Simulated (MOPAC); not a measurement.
C3H3F3: frequency calculation (part 1 of 3)

The run: frequency calculation of C3H3F3, SMILES FC=C(F)CF. Method and program: PM6-D3H4, closed shell, dispersion D3H4 (MOPAC 23.2.5).

The geometry was optimised with PM6-D3H4.

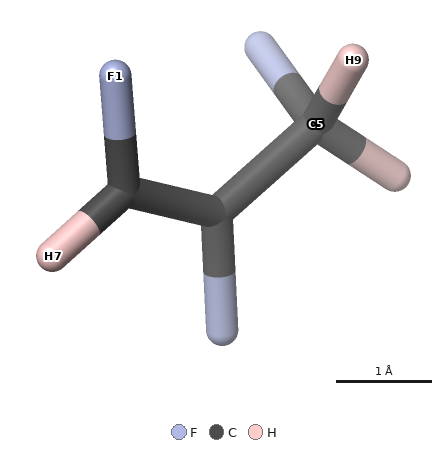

**Figure 1.** The structure as given in the input (stick view, seen at a tilt; atoms are numbered from 1 in the order of the input).

Input (calc.mop)
```
PM6-D3H4 CHARGE=0 THERMO FORCE SINGLET AUX(PRECISION=6) THREADS=1
C3H3F3 frequencies
FC=C(F)CF
F -1.785112 1 -0.912023 1 -0.003545 1
C -0.617510 1 -1.046934 1 -0.635311 1
C 0.390652 1 -0.224668 1 -0.320434 1
F 1.544216 1 -0.407887 1 -0.976100 1
C 0.427505 1 0.901118 1 0.666650 1
F -0.190509 1 1.989434 1 0.100673 1
H -0.631272 1 -1.851590 1 -1.364629 1
H 1.471237 1 1.221281 1 0.908322 1
H -0.151476 1 0.651829 1 1.590399 1
```

Machine: 1 thread of Intel Xeon (Granite Rapids), 64 GiB of memory available, shared host.

Run as:
```bash
mopac calc.mop
```

Output
```
MOPAC v23.2.5
PM6-D3H4 CALCULATION RESULTS

 *  PM6-D3H4   - CORRECT DISPERSION AND HYDROGEN BOND TERMS USING THE D3H4 METHOD
 *  SINGLET    - SPIN STATE DEFINED AS A SINGLET
 *
 *
 *
 *                 CHARGE ON SYSTEM = 0
 *
 *
 *
 *  FORCE      - FORCE CALCULATION SPECIFIED
 *  THREADS=1  - MULTI-THREADING NOT USED
 *  AUX        - OUTPUT AUXILIARY INFORMATION
 *  THERMO     - THERMODYNAMIC QUANTITIES TO BE CALCULATED
PM6-D3H4 CHARGE=0 THERMO FORCE SINGLET AUX(PRECISION=6) THREADS=1
 C3H3F3 frequencies
 FC=C(F)CF
   ATOM   CHEMICAL          X               Y               Z
  NUMBER   SYMBOL      (ANGSTROMS)     (ANGSTROMS)     (ANGSTROMS)

     1       F         -1.78511200  *  -0.91202300  *  -0.00354500  *
     2       C         -0.61751000  *  -1.04693400  *  -0.63531100  *
     3       C          0.39065200  *  -0.22466800  *  -0.32043400  *
     4       F          1.54421600  *  -0.40788700  *  -0.97610000  *
     5       C          0.42750500  *   0.90111800  *   0.66665000  *
     6       F         -0.19050900  *   1.98943400  *   0.10067300  *
     7       H         -0.63127200  *  -1.85159000  *  -1.36462900  *
     8       H          1.47123700  *   1.22128100  *   0.90832200  *
     9       H         -0.15147600  *   0.65182900  *   1.59039900  *

          CARTESIAN COORDINATES

    NO.       ATOM           X           Y           Z

     1         F         -1.7851     -0.9120     -0.0035
     2         C         -0.6175     -1.0469     -0.6353
     3         C          0.3907     -0.2247     -0.3204
     4         F          1.5442     -0.4079     -0.9761
     5         C          0.4275      0.9011      0.6667
     6         F         -0.1905      1.9894      0.1007
     7         H         -0.6313     -1.8516     -1.3646
     8         H          1.4712      1.2213      0.9083
     9         H         -0.1515      0.6518      1.5904

           Empirical Formula: C3 H3 F3  =     9 atoms

      MOLECULAR POINT GROUP   :   C1

 SINGLET STATE CALCULATION

      RHF CALCULATION, NO. OF DOUBLY OCCUPIED LEVELS = 18

          HEAT OF FORMATION =    -128.599892 KCALS/MOLE

          CARTESIAN COORDINATE DERIVATIVES

   NUMBER  ATOM         X            Y            Z

     1       F      0.009648     0.007413    -0.007562
     2       C     -0.012974    -0.005360     0.006649
     3       C     -0.000906     0.001251     0.005367
     4       F      0.001069    -0.007156    -0.016330
     5       C      0.002812    -0.010667     0.010956
     6       F      0.000101    -0.011257    -0.012604
     7       H      0.008912     0.008900     0.000060
     8       H      0.010373     0.008591     0.009579
     9       H     -0.019034     0.008286     0.003884

 DIPOLE           X         Y         Z       TOTAL
 POINT-CHG.     0.248    -0.060     1.671     1.690
 HYBRID        -0.015    -0.041    -0.217     0.222
 SUM            0.233    -0.101     1.453     1.475

          GRADIENT NORM =   0.04692

          MOLECULAR WEIGHT =   96.05

          ROTATIONAL CONSTANTS IN CM(-1)

          A =    0.13672265   B =    0.10548073   C =    0.06510049

           PRINCIPAL MOMENTS OF INERTIA IN UNITS OF 10**(-40)*GRAM-CM**2

          A =      204.7411   B =      265.3826   C =      429.9930

          ORIENTATION OF MOLECULE IN FORCE CALCULATION

    NO.       ATOM         X         Y         Z

     1          F      -1.5068   -1.3046    0.2497
     2          C      -0.1724   -1.3046    0.2497
     3          C       0.4776   -0.1345    0.2497
     4          F       1.8159   -0.1891    0.2598
     5          C      -0.0713    1.2589    0.2296
     6          F      -0.4542    1.5515   -1.0567
     7          H       0.2422   -2.3084    0.2513
     8          H       0.6951    2.0224    0.5121
     9          H      -0.9901    1.3437    0.8616

    FIRST DERIVATIVES WILL BE USED IN THE CALCULATION OF SECOND DERIVATIVES

          ESTIMATED TIME TO COMPLETE CALCULATION =        0.00 SECONDS

    FOR POINT-GROUP C1   THERE ARE   1 UNIQUE SYMMETRY FUNCTIONS.

 STEP:   1 TIME =     0.00 SECS, INTEGRAL =      0.00 TIME LEFT: 172800.00
 STEP:   2 TIME =     0.01 SECS, INTEGRAL =      0.01 TIME LEFT: 172799.99
 STEP:   3 TIME =     0.00 SECS, INTEGRAL =      0.01 TIME LEFT: 172799.99
 STEP:   4 TIME =     0.00 SECS, INTEGRAL =      0.01 TIME LEFT: 172799.99
 STEP:   5 TIME =     0.01 SECS, INTEGRAL =      0.02 TIME LEFT: 172799.98
 STEP:   6 TIME =     0.00 SECS, INTEGRAL =      0.02 TIME LEFT: 172799.98
 STEP:   7 TIME =     0.00 SECS, INTEGRAL =      0.02 TIME LEFT: 172799.98
 STEP:   8 TIME =     0.00 SECS, INTEGRAL =      0.02 TIME LEFT: 172799.98
 STEP:   9 TIME =     0.01 SECS, INTEGRAL =      0.02 TIME LEFT: 172799.98
 STEP:  10 TIME =     0.00 SECS, INTEGRAL =      0.02 TIME LEFT: 172799.98
 STEP:  11 TIME =     0.00 SECS, INTEGRAL =      0.02 TIME LEFT: 172799.98
 STEP:  12 TIME =     0.00 SECS, INTEGRAL =      0.02 TIME LEFT: 172799.98
 STEP:  13 TIME =     0.01 SECS, INTEGRAL =      0.03 TIME LEFT: 172799.97
 STEP:  14 TIME =     0.00 SECS, INTEGRAL =      0.03 TIME LEFT: 172799.97
 STEP:  15 TIME =     0.00 SECS, INTEGRAL =      0.03 TIME LEFT: 172799.97
 STEP:  16 TIME =     0.01 SECS, INTEGRAL =      0.04 TIME LEFT: 172799.96
 STEP:  17 TIME =     0.00 SECS, INTEGRAL =      0.04 TIME LEFT: 172799.96
 STEP:  18 TIME =     0.00 SECS, INTEGRAL =      0.04 TIME LEFT: 172799.96
 STEP:  19 TIME =     0.00 SECS, INTEGRAL =      0.04 TIME LEFT: 172799.96
 STEP:  20 TIME =     0.00 SECS, INTEGRAL =      0.04 TIME LEFT: 172799.96
 STEP:  21 TIME =     0.01 SECS, INTEGRAL =      0.05 TIME LEFT: 172799.95
 STEP:  22 TIME =     0.00 SECS, INTEGRAL =      0.05 TIME LEFT: 172799.95
 STEP:  23 TIME =     0.00 SECS, INTEGRAL =      0.05 TIME LEFT: 172799.95
 STEP:  24 TIME =     0.00 SECS, INTEGRAL =      0.05 TIME LEFT: 172799.95
 STEP:  25 TIME =     0.01 SECS, INTEGRAL =      0.05 TIME LEFT: 172799.95
 STEP:  26 TIME =     0.00 SECS, INTEGRAL =      0.05 TIME LEFT: 172799.95
 STEP:  27 TIME =     0.00 SECS, INTEGRAL =      0.05 TIME LEFT: 172799.95

(To convert to Hartree/Bohr^2, multiply by (10^(-21) x N x a0^2)/(4.184 x 627.51) =  0.0642)

           FORCE MATRIX IN MILLIDYNES/ANGSTROM

                  F  1       C  2       C  3       F  4       C  5       F  6
 ------------------------------------------------------------------------------
     F    1   7.792663
     C    2   6.422520  16.361759
     C    3   1.073922   9.126018  17.270255
     F    4   0.174366   1.094038   6.118250   7.563439
     C    5   0.054319   0.704492   3.809326   0.792909  12.406549
     F    6   0.024766   0.056973   0.888488   0.042043   5.444134   6.976696
     H    7   0.730642   3.444344   0.635889   0.042898   0.126858   0.029997
     H    8   0.011046   0.049078   0.633319   0.031856   3.250069   0.732753
     H    9   0.038056   0.033522   0.618044   0.060904   3.231732   0.732712

                  H  7       H  8       H  9
 ------------------------------------------
     H    7   4.234192
     H    8   0.011198   4.152696
     H    9   0.009911   0.530296   4.148826

          HEAT OF FORMATION =    -128.599892 KCALS/MOLE

          ZERO POINT ENERGY      33.992 KCAL/MOL

           NORMAL COORDINATE ANALYSIS (Total motion = 1 Angstrom)

   Root No.       1         2         3         4         5         6         7         8

                 1 A       2 A       3 A       4 A       5 A       6 A       7 A       8 A

                  36.7     208.4     264.8     284.9     399.4     518.1     601.4     859.6

   x  F    1   -0.0042   -0.0035    0.0015    0.0224   -0.0421   -0.1041   -0.0319    0.0005
   y  F    1   -0.0688    0.1080    0.0068    0.0659    0.0067   -0.0742   -0.0099   -0.0001
   z  F    1    0.0634   -0.0071   -0.1188    0.0169    0.0032    0.0012   -0.0036    0.0191
   x  C    2   -0.0041    0.0005    0.0017    0.0242   -0.0310   -0.0794   -0.0179   -0.0003
   y  C    2   -0.0242   -0.0001   -0.0043   -0.0399   -0.0744    0.1041   -0.0304    0.0020
   z  C    2    0.0168   -0.0354    0.2030    0.0264    0.0084    0.0090   -0.0290   -0.1398
   x  C    3   -0.0393    0.0234    0.0029    0.0359   -0.0112    0.0895    0.0340   -0.0007
   y  C    3   -0.0048   -0.0139   -0.0053   -0.0468   -0.0835    0.0221   -0.0470    0.0017
   z  C    3   -0.0061    0.0340    0.0407   -0.0705   -0.0467   -0.0548    0.2485    0.0453
   x  F    4   -0.0372    0.0210    0.0037    0.0340   -0.0057    0.1145    0.0615   -0.0004
   y  F    4    0.0315    0.0456   -0.0007   -0.0293    0.1316    0.0179    0.0134   -0.0000
   z  F    4   -0.0589   -0.0393   -0.0899    0.0479    0.0116    0.0107   -0.0316   -0.0050
   x  C    5   -0.0761   -0.0732   -0.0068   -0.0588    0.0755   -0.0016   -0.0008   -0.0001
   y  C    5   -0.0190   -0.0532   -0.0083   -0.0767   -0.0534   -0.0175   -0.0377   -0.0011
   z  C    5    0.0156    0.0561    0.0140   -0.0462   -0.0190    0.0039   -0.0536   -0.0025
   x  F    6    0.1327    0.0332   -0.0024   -0.0439    0.0142   -0.0030   -0.0361    0.0010
   y  F    6    0.0744   -0.1033    0.0068    0.0834    0.0046   -0.0115    0.0717   -0.0017
   z  F    6   -0.0254    0.0120    0.0196   -0.0135    0.0195    0.0084   -0.0480    0.0066
   x  H    7    0.0282   -0.0631   -0.0048   -0.0349   -0.0841   -0.0720   -0.0647   -0.0014
   y  H    7   -0.0113   -0.0217   -0.0061   -0.0598   -0.0918    0.0968   -0.0505    0.0029
   z  H    7    0.0045   -0.1086    0.4555    0.1106    0.0527    0.0553   -0.2278    0.7660
   x  H    8   -0.1416   -0.1630   -0.0112   -0.1225    0.1774   -0.1225    0.0143   -0.0005
   y  H    8   -0.0234    0.0033   -0.0080   -0.0567   -0.1243    0.0628   -0.0298   -0.0030
   z  H    8    0.2068    0.1374    0.0279    0.0742   -0.0796    0.0901   -0.1034    0.0071
   x  H    9   -0.1836   -0.1400   -0.0114   -0.0939    0.1442   -0.0473   -0.0105   -0.0039
   y  H    9   -0.0900   -0.1285   -0.0158   -0.1967    0.0399   -0.1789    0.0350    0.0031
   z  H    9   -0.1321   -0.0324    0.0096   -0.0743    0.0639   -0.0310   -0.0772   -0.0054

   Root No.       9        10        11        12        13        14        15        16

                 9 A      10 A      11 A      12 A      13 A      14 A      15 A      16 A

                 939.8     971.4    1096.8    1179.2    1201.3    1297.5    1310.9    1353.2

   x  F    1    0.0180   -0.0199   -0.0041   -0.0103   -0.0652    0.0244   -0.0941   -0.0041
   y  F    1    0.0001    0.0025   -0.0006    0.0009    0.0215    0.0018   -0.0057   -0.0009
   z  F    1    0.0000    0.0001    0.0002   -0.0000    0.0000   -0.0000   -0.0001   -0.0002
   x  C    2   -0.0088    0.0130    0.0043    0.0126    0.0391   -0.0491    0.1617    0.0097
   y  C    2    0.0523   -0.0850   -0.0092   -0.0135   -0.0456    0.0076   -0.0039   -0.0030
   z  C    2   -0.0004   -0.0000   -0.0007    0.0003   -0.0003    0.0001   -0.0001    0.0002
   x  C    3    0.0110   -0.0016    0.0151   -0.0067   -0.0393    0.0137    0.0976   -0.0096
   y  C    3    0.0165   -0.0300   -0.0040    0.0067    0.0106   -0.0335    0.0459    0.0130
   z  C    3    0.0292   -0.0041    0.0044    0.0011    0.0017   -0.0140   -0.0060   -0.0030
   x  F    4   -0.0694    0.0150   -0.0146    0.0087    0.0241   -0.0061   -0.0618    0.0034
   y  F    4    0.0080    0.0023    0.0001   -0.0025   -0.0029    0.0027   -0.0037   -0.0013
   z  F    4   -0.0028    0.0002   -0.0005   -0.0010    0.0001    0.0006   -0.0001   -0.0000
   x  C    5    0.1027    0.0522   -0.0250   -0.0370    0.0082    0.0292    0.0113    0.0163
   y  C    5   -0.0593    0.1157   -0.0006    0.0185   -0.0089   -0.0351   -0.0378   -0.0562
   z  C    5   -0.0482    0.0141    0.0076   -0.1416   -0.0008    0.0738    0.0457   -0.0311
   x  F    6   -0.0112   -0.0167    0.0223    0.0325    0.0001   -0.0071   -0.0057   -0.0000
   y  F    6   -0.0032   -0.0054    0.0097   -0.0171    0.0000    0.0116    0.0067    0.0017
   z  F    6    0.0147   -0.0097   -0.0074    0.1208   -0.0032   -0.0139   -0.0114    0.0018
   x  H    7    0.0578   -0.0820   -0.0281    0.0014    0.6676    0.1067   -0.1347   -0.0298
   y  H    7    0.0760   -0.1191   -0.0215   -0.0155    0.2182    0.0633   -0.1058   -0.0168
   z  H    7   -0.0304    0.0098    0.0050   -0.0256    0.0013    0.0156    0.0083   -0.0013
   x  H    8   -0.1197   -0.1852   -0.1502   -0.0779   -0.0126   -0.0968    0.0440   -0.3033
   y  H    8    0.0691    0.2486    0.2493    0.1391    0.0059    0.1975   -0.0011    0.2010
   z  H    8    0.1526    0.1747   -0.3165   -0.2968    0.0138   -0.2505   -0.1208    0.2294
   x  H    9   -0.0093   -0.0855    0.1772   -0.1356    0.0238   -0.1473   -0.0890    0.1513
   y  H    9   -0.3521   -0.1284   -0.2364    0.0911   -0.0529    0.1625    0.1084    0.3773
   z  H    9   -0.1163   -0.1272    0.3228   -0.2656    0.0373   -0.2270   -0.1417    0.1476

   Root No.      17        18        19        20        21

                17 A      18 A      19 A      20 A      21 A

                1367.9    1808.1    2619.8    2723.5    2734.8

   x  F    1    0.0065    0.0264   -0.0000    0.0020    0.0002
   y  F    1   -0.0002    0.0025    0.0001   -0.0012   -0.0002
   z  F    1    0.0001   -0.0001    0.0000    0.0000    0.0000
   x  C    2   -0.0399   -0.1815    0.0005    0.0171    0.0029
   y  C    2    0.0165   -0.2301    0.0007   -0.0535   -0.0101
   z  C    2   -0.0006    0.0004   -0.0000    0.0001    0.0001
   x  C    3    0.1638    0.1589   -0.0035    0.0024   -0.0012
   y  C    3   -0.1074    0.2862   -0.0015   -0.0014    0.0048
   z  C    3    0.0044   -0.0007    0.0005   -0.0001    0.0007
   x  F    4   -0.0700   -0.0226    0.0005   -0.0000    0.0003
   y  F    4    0.0042   -0.0007   -0.0003   -0.0002   -0.0001
   z  F    4   -0.0006   -0.0000    0.0000   -0.0000    0.0001
   x  C    5   -0.0508   -0.0018   -0.0520    0.0012   -0.0035
   y  C    5    0.0727   -0.0398   -0.0209   -0.0050    0.0215
   z  C    5   -0.0344   -0.0043    0.0109   -0.0057    0.0220
   x  F    6    0.0022    0.0015   -0.0015   -0.0002    0.0005
   y  F    6   -0.0032   -0.0013   -0.0006    0.0001    0.0000
   z  F    6    0.0074    0.0025    0.0003   -0.0008    0.0026
   x  H    7    0.2207    0.0993   -0.0015   -0.2657   -0.0459
   y  H    7    0.1100   -0.1334    0.0036    0.6617    0.1114
   z  H    7   -0.0039    0.0001   -0.0001   -0.0012   -0.0000
   x  H    8    0.0007    0.0886    0.2998    0.0757   -0.2948
   y  H    8   -0.0470   -0.0736    0.3260    0.0718   -0.2806
   z  H    8    0.1504    0.0099    0.1331    0.0241   -0.0956
   x  H    9    0.0644    0.0032    0.3755   -0.0919    0.3439
   y  H    9    0.1382    0.0040   -0.0565    0.0061   -0.0204
   z  H    9    0.0891   -0.0008   -0.2761    0.0599   -0.2254

           MASS-WEIGHTED COORDINATE ANALYSIS (NORMAL COORDINATES)
```

The MOPAC run behind this (9 atoms in its input) needed 0.08 s on one thread of Intel Xeon 6975P-C (Granite Rapids). The machine was shared with other jobs.
